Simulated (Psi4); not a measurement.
Single-point calculation, with input and output: AlN2H5S

- system: AlN2H5S, SMILES [NH2][Al]([NH2])[SH]
- method: CCSD(T)/def2-TZVPP, RHF (Psi4 1.11)

The geometry was optimised with PBE0/def2-TZVP.

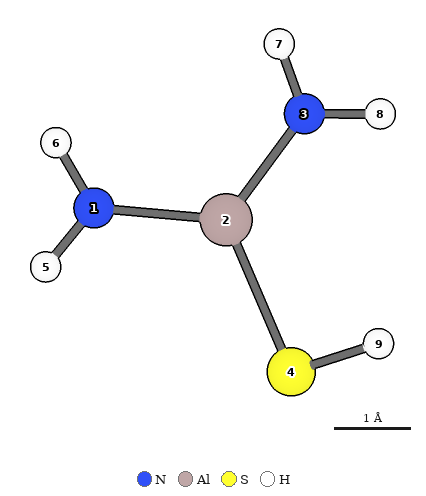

The structure as given in the input (ball-and-stick view, seen on its broad side; atoms are numbered from 1 in the order of the input). Sticks mark near contacts. Bond lengths as drawn: Al–N 1.76 to 1.77 Å, Al–S 2.19 Å, H–N 1.01 Å and H–S 1.34 Å.

**Input file (job.inp)**
```
memory 4400 mb

molecule system {
  N
  Al 1 R2
  N 2 R3 1 A3
  S 2 R4 1 A4 3 D4
  H 1 R5 2 A5 3 D5
  H 1 R6 5 A6 2 D6
  H 3 R7 2 A7 1 D7
  H 3 R8 7 A8 2 D8
  H 4 R9 2 A9 1 D9

  R2 = 1.76355
  R3 = 1.765254
  A3 = 121.73545
  R4 = 2.190627
  A4 = 117.58721
  D4 = -179.82046
  R5 = 1.006216
  A5 = 124.01647
  D5 = -168.91104
  R6 = 1.005979
  A6 = 110.36339
  D6 = 178.86963
  R7 = 1.006382
  A7 = 124.87761
  D7 = 10.06479
  R8 = 1.005842
  A8 = 110.28306
  D8 = 177.87188
  R9 = 1.343857
  A9 = 92.90633
  D9 = -162.60964
  symmetry c1
}

set {
  reference       rhf
  scf_type        df
  num_frozen_docc 12
  cc_type         df
}

e_tot, wfn = energy("ccsd(t)/def2-TZVPP", return_wfn=True)
```

Launch command:
```bash
psi4 -n 2 job.inp job.out
```

**Output**
```
Psi4 1.11 release

    For method 'CCSD(T)', SCF Algorithm Type (re)set to DISK_DF.

   => Loading Basis Set <=

    Name: DEF2-TZVPP
    Role: ORBITAL
    Keyword: BASIS

         ---------------------------------------------------------
                                   SCF
                              RHF Reference
                        2 Threads,   4196 MiB Core
         ---------------------------------------------------------

  ==> Geometry <==

    Molecular point group: c1
    Full point group: C1

    Geometry (in Angstrom), charge = 0, multiplicity = 1:

       Center              X                  Y                   Z               Mass
    ------------   -----------------  -----------------  -----------------  -----------------
         N           -0.001689025164    -0.418249365285    -1.988587251607    14.003074004430
         AL          -0.001689025164    -0.418249365285    -0.225037251607    26.981538530000
         N           -0.001689025164    -1.919572873664     0.703482757710    14.003074004430
         S           -0.007773043052     1.523309097835     0.789438165613    31.972071174400
         H            0.158722195027     0.400208189413    -2.551495867859     1.007825032230
         H           -0.177208464746    -1.217058906644    -2.574326093928     1.007825032230
         H            0.142596150603    -2.836592609014     0.314816676148     1.007825032230
         H           -0.180394726772    -1.983677492539     1.691244368128     1.007825032230
         H            0.395030025907     0.991832637705     1.956157539076     1.007825032230

  Running in c1 symmetry.

  Rotational constants: A =      0.19638  B =      0.10152  C =      0.06707 [cm^-1]
  Rotational constants: A =   5887.21834  B =   3043.56783  C =   2010.60968 [MHz]
  Nuclear repulsion =  199.069724462631399

  Charge       = 0
  Multiplicity = 1
  Electrons    = 48
  Nalpha       = 24
  Nbeta        = 24

  ==> Algorithm <==

  SCF Algorithm Type is DISK_DF.
  DIIS enabled.
  MOM disabled.
  Fractional occupation disabled.
  Guess Type is SAD.
  Energy threshold   = 1.00e-08
  Density threshold  = 1.00e-08
  Integral threshold = 1.00e-12

  ==> Primary Basis <==

  Basis Set: DEF2-TZVPP
    Blend: DEF2-TZVPP
    Number of shells: 80
    Number of basis functions: 216
    Number of Cartesian functions: 243
    Spherical Harmonics?: true
    Max angular momentum: 3

   => Loading Basis Set <=

    Name: (DEF2-TZVPP AUX)
    Role: JKFIT
    Keyword: DF_BASIS_SCF

  ==> Integral Setup <==

  ==> DiskDFJK: Density-Fitted J/K Matrices <==

    J tasked:                  Yes
    K tasked:                  Yes
    wK tasked:                  No
    Integrals threads:           2
    Memory [MiB]:             3147
    Algorithm:                Core
    Integral Cache:           SAVE
    Schwarz Cutoff:          1E-12
    Fitting Condition:       1E-10

   => Auxiliary Basis Set <=

  Basis Set: (DEF2-TZVPP AUX)
    Blend: DEF2-UNIVERSAL-JKFIT
    Number of shells: 156
    Number of basis functions: 500
    Number of Cartesian functions: 596
    Spherical Harmonics?: true
    Max angular momentum: 4

  Minimum eigenvalue in the overlap matrix is 9.7278286000E-04.
  Reciprocal condition number of the overlap matrix is 1.4688429302E-04.
    Using symmetric orthogonalization.

  ==> Pre-Iterations <==

  SCF Guess: Superposition of Atomic Densities via on-the-fly atomic UHF (no occupation information).

   -------------------------
    Irrep   Nso     Nmo
   -------------------------
     A        216     216
   -------------------------
    Total     216     216
   -------------------------

  ==> Iterations <==

                           Total Energy        Delta E     RMS |[F,P]|

   @DF-RHF iter SAD:  -750.32659301189790   -7.50327e+02   0.00000e+00
   @DF-RHF iter   1:  -751.21796376932821   -8.91371e-01   3.50564e-03 ADIIS/DIIS
   @DF-RHF iter   2:  -751.38836613891931   -1.70402e-01   2.01423e-03 ADIIS/DIIS
   @DF-RHF iter   3:  -751.46306016654898   -7.46940e-02   2.07837e-04 ADIIS/DIIS
   @DF-RHF iter   4:  -751.46486016667484   -1.80000e-03   7.17086e-05 DIIS
   @DF-RHF iter   5:  -751.46507122644687   -2.11060e-04   1.61020e-05 DIIS
   @DF-RHF iter   6:  -751.46508872790002   -1.75015e-05   4.15057e-06 DIIS
   @DF-RHF iter   7:  -751.46509005192070   -1.32402e-06   1.18367e-06 DIIS
   @DF-RHF iter   8:  -751.46509015356366   -1.01643e-07   2.67697e-07 DIIS
   @DF-RHF iter   9:  -751.46509015767663   -4.11296e-09   6.75632e-08 DIIS
   @DF-RHF iter  10:  -751.46509015802292   -3.46290e-10   1.94336e-08 DIIS
   @DF-RHF iter  11:  -751.46509015805373   -3.08091e-11   7.05110e-09 DIIS
  Energy and wave function converged.

  ==> Post-Iterations <==

    Orbital Energies [Eh]
    ---------------------

    Doubly Occupied:

       1A    -91.927799     2A    -58.458167     3A    -15.523205
       4A    -15.520332     5A     -8.934635     6A     -6.616148
       7A     -6.615268     8A     -6.614723     9A     -4.874160
      10A     -3.190425    11A     -3.189261    12A     -3.188711
      13A     -1.112514    14A     -1.101116    15A     -0.939201
      16A     -0.644695    17A     -0.634940    18A     -0.610548
      19A     -0.547458    20A     -0.523767    21A     -0.428118
      22A     -0.418586    23A     -0.390616    24A     -0.369010

    Virtual:

      25A      0.097029    26A      0.132334    27A      0.139132
      28A      0.144994    29A      0.165519    30A      0.199404
      31A      0.211930    32A      0.222381    33A      0.246757
      34A      0.273762    35A      0.301799    36A      0.302665
      37A      0.314455    38A      0.335288    39A      0.367321
      40A      0.372514    41A      0.393321    42A      0.447448
      43A      0.451776    44A      0.516410    45A      0.528692
      46A      0.544282    47A      0.559598    48A      0.594880
      49A      0.601338    50A      0.605155    51A      0.619698
      52A      0.631136    53A      0.650626    54A      0.667539
      55A      0.680606    56A      0.695089    57A      0.702231
      58A      0.727637    59A      0.736362    60A      0.761826
      61A      0.802082    62A      0.847657    63A      0.867213
      64A      0.908732    65A      0.917395    66A      0.930329
      67A      0.946060    68A      0.966142    69A      0.982808
      70A      0.995429    71A      1.018071    72A      1.027183
      73A      1.066190    74A      1.097102    75A      1.110274
      76A      1.130948    77A      1.188172    78A      1.207713
      79A      1.237115    80A      1.248834    81A      1.260837
      82A      1.285346    83A      1.321626    84A      1.381285
      85A      1.384892    86A      1.402380    87A      1.470345
      88A      1.480106    89A      1.511171    90A      1.542720
      91A      1.557310    92A      1.689822    93A      1.755531
      94A      1.780007    95A      1.785140    96A      1.796519
      97A      1.823148    98A      1.847023    99A      1.867107
     100A      1.885062   101A      1.896915   102A      1.907891
     103A      1.948638   104A      1.973304   105A      2.004444
     106A      2.028997   107A      2.079284   108A      2.095156
     109A      2.125593   110A      2.135227   111A      2.180170
     112A      2.221228   113A      2.254321   114A      2.396551
     115A      2.405407   116A      2.473414   117A      2.499297
     118A      2.577479   119A      2.592215   120A      2.599913
     121A      2.718433   122A      2.755641   123A      2.790242
     124A      2.897501   125A      2.952378   126A      2.996021
     127A      3.012240   128A      3.165770   129A      3.307194
     130A      3.344810   131A      3.359336   132A      3.368876
     133A      3.374845   134A      3.398247   135A      3.495897
     136A      3.515647   137A      3.569349   138A      3.592611
     139A      3.606175   140A      3.640012   141A      3.649048
     142A      3.665763   143A      3.672138   144A      3.675569
     145A      3.701715   146A      3.730088   147A      3.821744
     148A      3.842747   149A      3.885102   150A      3.979041
     151A      4.014411   152A      4.056339   153A      4.087996
     154A      4.117004   155A      4.125047   156A      4.165612
     157A      4.173783   158A      4.216051   159A      4.225037
     160A      4.244296   161A      4.255611   162A      4.259692
     163A      4.278113   164A      4.295989   165A      4.341487
     166A      4.387835   167A      4.517686   168A      4.556620
     169A      4.572329   170A      4.609034   171A      4.625562
     172A      4.690231   173A      4.846084   174A      4.862778
     175A      4.897500   176A      4.901969   177A      4.933767
     178A      4.946014   179A      4.954747   180A      5.132154
     181A      5.163385   182A      5.232975   183A      5.256711
     184A      5.369359   185A      5.370751   186A      5.832664
     187A      5.843579   188A      5.904523   189A      5.914352
     190A      5.984931   191A      5.992300   192A      6.110879
     193A      6.127208   194A      6.131764   195A      6.134745
     196A      6.513120   197A      6.566414   198A      6.905705
     199A      6.912419   200A      6.978733   201A      7.054085
     202A      7.354175   203A      7.362673   204A      7.377435
     205A      7.458696   206A      7.817935   207A      9.056488
     208A      9.594436   209A      9.934680   210A      9.949623
     211A     10.039156   212A     10.424706   213A     10.567887
     214A     20.554130   215A     33.839238   216A     33.942357

    Final Occupation by Irrep:
              A
    DOCC [    24 ]
    NA   [    24 ]
    NB   [    24 ]

  @DF-RHF Final Energy:  -751.46509015805373

   => Energetics <=

    Nuclear Repulsion Energy =            199.0697244626313989
    One-Electron Energy =               -1436.3228161565248229
    Two-Electron Energy =                 485.7880015358396122
    Total Energy =                       -751.4650901580537266

Computation Completed

Properties will be evaluated at   0.000000,   0.000000,   0.000000 [a0]

Properties computed using the SCF density matrix

 Multipole Moments:

 ------------------------------------------------------------------------------------
     Multipole            Electronic (a.u.)      Nuclear  (a.u.)        Total (a.u.)
 ------------------------------------------------------------------------------------

 L = 1.  Multiply by 2.5417464519 to convert [e a0] to [Debye]
 Dipole X            :         -0.2584587            0.3189344            0.0604757
 Dipole Y            :          3.0612916           -3.9199346           -0.8586430
 Dipole Z            :          0.7167707           -0.8575737           -0.1408030
 Magnitude           :                                                    0.8722102

 ------------------------------------------------------------------------------------

	total time  =          5 seconds =       0.08 minutes
  Constructing Basis Sets for FNOCC...

   => Loading Basis Set <=

    Name: (DEF2-TZVPP AUX)
    Role: JKFIT
    Keyword: DF_BASIS_SCF

   => Loading Basis Set <=

    Name: (DEF2-TZVPP AUX)
    Role: RIFIT
    Keyword: DF_BASIS_CC

        *******************************************************
        *                                                     *
        *                       DF-CCSD                       *
        *                 Density-fitted CCSD                 *
        *                                                     *
        *                                                     *
        *******************************************************

  ==> 3-index integrals <==

 => Primary Basis Set <=

  Basis Set: DEF2-TZVPP
    Blend: DEF2-TZVPP
    Number of shells: 80
    Number of basis functions: 216
    Number of Cartesian functions: 243
    Spherical Harmonics?: true
    Max angular momentum: 3

 => Auxiliary Basis Set <=

  Basis Set: (DEF2-TZVPP AUX)
    Blend: DEF2-TZVPP-RI
    Number of shells: 160
    Number of basis functions: 548
    Number of Cartesian functions: 679
    Spherical Harmonics?: true
    Max angular momentum: 4

  DFTensor Memory: Qso construction needs 0.383 GiB; user supplied 3.893 GiB.
    Number of auxiliary functions:         548

  ==> Memory <==

        Total memory available:              4.098 [GiB]
        CCSD memory requirements:            0.474 [GiB]
            3-index integrals:               0.161 [GiB]
            CCSD intermediates:              0.313 [GiB]
        (T) algorithm:                       0.082 [GiB] (low-memory)

  ==> Input parameters <==

        Freeze core orbitals?                 yes
        Use frozen natural orbitals?           no
        r_convergence:                  1.000e-07
        e_convergence:                  1.000e-06
        Number of DIIS vectors:                 8
        Number of frozen core orbitals:        12
        Number of active occupied orbitals:    12
        Number of active virtual orbitals:    192
        Number of frozen virtual orbitals:      0

  Begin singles and doubles coupled cluster iterations

   Iter  DIIS          Energy       d(Energy)          |d(T)|     time
      0   0 1   -0.6849660101   -0.6849660101    0.4147987753        1
      1   1 1   -0.7051327272   -0.0201667171    0.0666394002       31
      2   2 1   -0.7192879450   -0.0141552177    0.0224079819       33
      3   3 1   -0.7229103831   -0.0036224382    0.0090182509       33
      4   4 1   -0.7227417961    0.0001685870    0.0022716876       32
      5   5 1   -0.7228067191   -0.0000649229    0.0009267857       32
      6   6 1   -0.7228089465   -0.0000022274    0.0002603780       30
      7   7 1   -0.7228025908    0.0000063557    0.0000916015       31
      8   8 1   -0.7228025782    0.0000000126    0.0000302095       30
      9   8 2   -0.7228029749   -0.0000003967    0.0000096997       31
     10   8 3   -0.7228023320    0.0000006429    0.0000040038       30
     11   8 4   -0.7228024653   -0.0000001333    0.0000014070       33
     12   8 5   -0.7228024343    0.0000000311    0.0000005496       32
     13   8 6   -0.7228024424   -0.0000000082    0.0000002163       27
     14   8 7   -0.7228024498   -0.0000000073    0.0000000792       26

  CCSD iterations converged!

        T1 diagnostic:                        0.010095575966
        D1 diagnostic:                        0.029107854469

        OS MP2 correlation energy:           -0.523373672610
        SS MP2 correlation energy:           -0.161592337485
        MP2 correlation energy:              -0.684966010095
      * MP2 total energy:                  -752.150056168148

        OS CCSD correlation energy:          -0.574827785179
        SS CCSD correlation energy:          -0.147974664571
        CCSD correlation energy:             -0.722802449751
      * CCSD total energy:                 -752.187892607804

  Total time for CCSD iterations:    1156.08 s (user)
                                       40.60 s (system)
                                         435 s (total)

  Time per iteration:                  82.58 s (user)
                                        2.90 s (system)
                                       31.07 s (total)

	total time  =        439 seconds =       7.32 minutes

        *******************************************************
        *                                                     *
        *                      CCSD(T)                        *
        *                                                     *
        *******************************************************

        Using low-memory algorithm.

        num_threads:                      2
        available memory:        4196.17 mb
        memory requirements:       83.68 mb

        Number of abc combinations: 1198144

        Computing (T) correction...

        % complete  total time
              10.0        19 s
              20.0        40 s
              30.0        58 s
              40.0        78 s
              50.0        98 s
              60.0       116 s
              70.0       132 s
              80.0       151 s
              90.0       169 s

        (T) energy                            -0.028665524774

        CCSD(T) correlation energy            -0.751467974525
      * CCSD(T) total energy                -752.216558132579

	total time  =        188 seconds =       3.13 minutes

	total time  =        188 seconds =       3.13 minutes

    Psi4 run time: 0:10:35.82
```

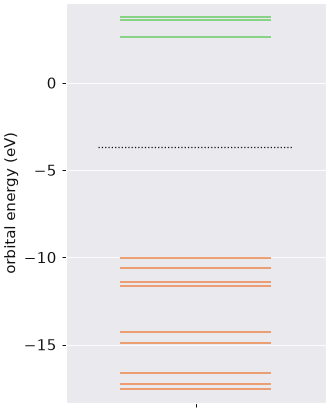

Orbital energies near the frontier (SCF reference); the dotted line parts filled from empty levels, and levels within 0.02 eV of each other stand side by side. Highest filled −10.04 eV, lowest empty 2.64 eV, 12.68 eV apart.

**Results in brief**

| quantity | value |
| --- | --- |
| outcome | converged |
| total energy | −752.216558 hartree |
| SCF energy | −751.465090 hartree |
| MP2 energy | −752.150056 hartree |
| CCSD energy | −752.187893 hartree |
| correlation energy | −0.751468 hartree |
| (T) correction | −0.028666 hartree |
| basis functions | 216 |
| T1 diagnostic | 0.010 |
| HOMO of the SCF reference | −10.04 eV |
| LUMO of the SCF reference | 2.64 eV |
| hardware | 2 threads of AMD EPYC (Zen 3), 176 GiB of memory available, shared host |
| wall time | 11 min (CPU time 33 min) |
| peak memory | 0.64 GiB |
